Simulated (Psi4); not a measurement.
# C2F4 (tetrafluoroethylene) at TPSS/def2-TZVP (density fitting, sweep point 8)

What is the vertical ionisation energy of C2F4 (tetrafluoroethylene) at TPSS/def2-TZVP (density fitting, sweep point 8)? The job is set up through a Python script.

The results are computed with Psi4 1.11.

## 1. The structure to begin with

C2F4 has 6 atoms, charge 0, and is taken as a singlet. SMILES: `FC(F)=C(F)F`. The shape is that of a PBE0-D4/def2-TZVP optimisation.

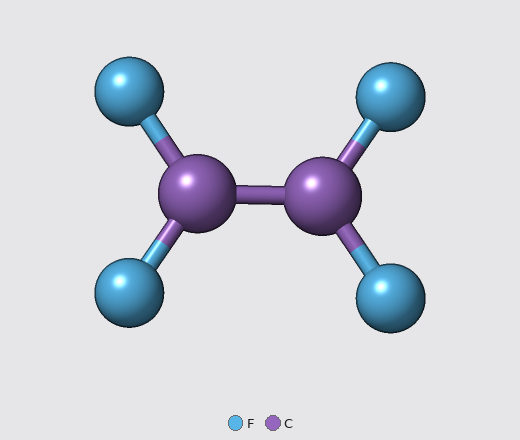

Viewed from a chosen angle; fluorine blue, carbon purple.

## 2. The energy at TPSS/def2-TZVP (density fitting, sweep point 8)

calc.py

```python
import psi4

psi4.set_memory(1600000000)
psi4.set_num_threads(1)
psi4.core.set_output_file('run.log', False)

molecule = psi4.geometry("""
0 1
F      1.169200    -1.134500    -0.708000
C      0.202500    -0.640200     0.025700
F     -0.337500    -1.520600     0.832300
C     -0.188400     0.618800    -0.041100
F      0.351500     1.499300    -0.847600
F     -1.155200     1.113100     0.692600
units angstrom
symmetry c1
""")

psi4.set_options({
    'basis': 'def2-TZVP',
    'puream': True,
    'scf_type': 'df',
    'dft_radial_points': 99,
    'dft_spherical_points': 590,
})

result, w = psi4.energy("tpss", molecule=molecule, return_wfn=True)
print(f'tpss energy: {result:.10f} Eh')
```

The run is started by

```
$ python calc.py
```

run.log:

```text
[...]
  Running in c1 symmetry.
[...]
  Nuclear repulsion =  245.555220689731556
[...]
  Multiplicity = 1
[...]
  Nalpha       = 24
  Nbeta        = 24
[...]
    Number of basis functions: 186
[...]
   @DF-RKS iter   1:  -475.66317263883747    1.33494e-03   2.91118e-03 ADIIS/DIIS
[...]
   @DF-RKS iter   7:  -475.76848494531367   -2.31360e-08   3.10555e-07 DIIS
[...]
    Orbital Energies [Eh]
    ---------------------
    Doubly Occupied:
       1A    -24.468019     2A    -24.468002     3A    -24.467996
       4A    -24.467973     5A    -10.162403     6A    -10.161664
       7A     -1.240651     8A     -1.226966     9A     -1.184637
      10A     -1.173927    11A     -0.751263    12A     -0.614048
      13A     -0.571859    14A     -0.566359    15A     -0.524295
      16A     -0.510632    17A     -0.466201    18A     -0.437579
      19A     -0.415181    20A     -0.409288    21A     -0.406108
      22A     -0.402872    23A     -0.386055    24A     -0.225542
[...]
  @DF-RKS Final Energy:  -475.76848494531367
   => Energetics <=
    Nuclear Repulsion Energy =            245.5552206897315557
    One-Electron Energy =               -1147.1454428092538365
    Two-Electron Energy =                 478.6081936035228637
    DFT Exchange-Correlation Energy =     -52.7864564293142067
    Empirical Dispersion Energy =           0.0000000000000000
    VV10 Nonlocal Energy =                  0.0000000000000000
    Total Energy =                       -475.7684849453136735
[...]
 Multipole Moments:
 ------------------------------------------------------------------------------------
     Multipole            Electronic (a.u.)      Nuclear  (a.u.)        Total (a.u.)
 ------------------------------------------------------------------------------------
 L = 1.  Multiply by 2.5417464519 to convert [e a0] to [Debye]
 Dipole X            :          0.0000864            0.0000453            0.0001317
 Dipole Y            :          0.0000500           -0.0000226            0.0000274
 Dipole Z            :         -0.0001062           -0.0000226           -0.0001289
 Magnitude           :                                                    0.0001863
[...]
```

On the terminal:

```text
tpss energy: -475.7684849453 Eh
```

Run time: 61 s. Hardware: 1 thread of Intel Xeon Platinum 8223CL at 3.00GHz (Skylake/Cascade Lake), shared host; peak memory 1.1 GiB.

## 3. The doublet cation

job.py

```python
import psi4

psi4.set_memory('1600 MB')
psi4.set_num_threads(1)
psi4.core.set_output_file('psi4.out', False)

mol = psi4.geometry("""
1 2
F      1.169200    -1.134500    -0.708000
C      0.202500    -0.640200     0.025700
F     -0.337500    -1.520600     0.832300
C     -0.188400     0.618800    -0.041100
F      0.351500     1.499300    -0.847600
F     -1.155200     1.113100     0.692600
units angstrom
symmetry c1
""")

psi4.set_options({
    'reference': 'uks',
    'puream': True,
    'scf_type': 'df',
    'dft_radial_points': 99,
    'dft_spherical_points': 590,
    'maxiter': 100,
})

e = psi4.energy("tpss/def2-TZVP")
print('E =', round(e, 9))
for k, v in sorted(psi4.core.scalar_variables().items()):
    print(f'{k:45s} {v:18.10f}')
```

The run is started by

```
$ python job.py
```

psi4.out:

```text
[...]
  Running in c1 symmetry.
[...]
  Nuclear repulsion =  245.555220689731556
[...]
  Multiplicity = 2
[...]
  Nalpha       = 24
  Nbeta        = 23
[...]
    Number of basis functions: 186
[...]
   @DF-UKS iter   1:  -475.37527771908935    2.89230e-01   1.73061e-03 ADIIS/DIIS
[...]
   @DF-UKS iter   7:  -475.40513392764871   -2.02972e-07   8.76138e-07 DIIS
[...]
   @S^2 Observed:                7.519153314E-01
[...]
    Orbital Energies [Eh]
    ---------------------
    Alpha Occupied:
       1A    -24.763271     2A    -24.763260     3A    -24.763167
       4A    -24.763149     5A    -10.506057     6A    -10.505319
       7A     -1.529523     8A     -1.513210     9A     -1.470061
      10A     -1.458438    11A     -1.083782    12A     -0.894643
      13A     -0.857271    14A     -0.850484    15A     -0.813577
      16A     -0.803117    17A     -0.754584    18A     -0.711044
      19A     -0.698330    20A     -0.692721    21A     -0.684462
      22A     -0.678654    23A     -0.659422    24A     -0.547506
    Alpha Virtual:
      25A     -0.327112    26A     -0.274601    27A     -0.216401
[...]
  @DF-UKS Final Energy:  -475.40513392764871
   => Energetics <=
    Nuclear Repulsion Energy =            245.5552206897315557
    One-Electron Energy =               -1133.3245174053404298
    Two-Electron Energy =                 464.7138316164050593
    DFT Exchange-Correlation Energy =     -52.3496688284448624
    Empirical Dispersion Energy =           0.0000000000000000
    VV10 Nonlocal Energy =                  0.0000000000000000
    Total Energy =                       -475.4051339276487056
  UHF NO Occupations:
  HONO-2 :   22  A 1.9997531
  HONO-1 :   23  A 1.9997162
[...]
 Multipole Moments:
 ------------------------------------------------------------------------------------
     Multipole            Electronic (a.u.)      Nuclear  (a.u.)        Total (a.u.)
 ------------------------------------------------------------------------------------
 L = 1.  Multiply by 2.5417464519 to convert [e a0] to [Debye]
 Dipole X            :         -0.0002322            0.0000453           -0.0001869
 Dipole Y            :         -0.0001683           -0.0000226           -0.0001909
 Dipole Z            :          0.0002800           -0.0000226            0.0002574
 Magnitude           :                                                    0.0003710
[...]
```

The script printed:

```text
E = -475.405133928
CURRENT ENERGY                                   -475.4051339276
CURRENT REFERENCE ENERGY                         -475.4051339276
DD SOLVATION ENERGY                                 0.0000000000
DFT FUNCTIONAL TOTAL ENERGY                      -475.4051339276
DFT TOTAL ENERGY                                 -475.4051339276
DFT VV10 ENERGY                                     0.0000000000
DFT XC ENERGY                                     -52.3496688284
GRID ELECTRONS ALPHA                               23.9999999652
GRID ELECTRONS BETA                                22.9999999772
GRID ELECTRONS TOTAL                               46.9999999424
NUCLEAR REPULSION ENERGY                          245.5552206897
ONE-ELECTRON ENERGY                             -1133.3245174053
PCM POLARIZATION ENERGY                             0.0000000000
PE ENERGY                                           0.0000000000
SCF ITERATION ENERGY                             -475.4051339276
SCF ITERATIONS                                      7.0000000000
SCF TOTAL ENERGY                                 -475.4051339276
TWO-ELECTRON ENERGY                               464.7138316164
XC GRID RADIAL POINTS                              99.0000000000
XC GRID SPHERICAL POINTS                          590.0000000000
XC GRID TOTAL POINTS                           336089.0000000000
```

It took 83 s on 1 thread of Intel Xeon Platinum 8223CL at 3.00GHz (Skylake/Cascade Lake), shared host; peak memory 1.1 GiB.

## 4. Results

At TPSS/def2-TZVP (density fitting, sweep point 8):

| quantity | value |
| --- | --- |
| singlet C2F4: total energy | -475.76848 Eh |
| singlet C2F4: dipole moment | 0.00 D |
| singlet C2F4: HOMO energy | -6.14 eV |
| singlet C2F4: LUMO energy | -0.03 eV |
| singlet C2F4: HOMO–LUMO gap | 6.11 eV |
| doublet cation: total energy | -475.40513 Eh |
| doublet cation: HOMO energy (highest over α and β) | -14.90 eV |
| doublet cation: LUMO energy (lowest over α and β) | -13.61 eV |
| doublet cation: ⟨S²⟩ | 0.752 |
| vertical ionisation energy (to the doublet cation) | 9.887 eV |

**Reading.** Removing an electron at fixed nuclei costs 9.89 eV (954 kJ/mol). The negative HOMO energy of the first species, 6.14 eV, lies 3.75 eV below that difference.
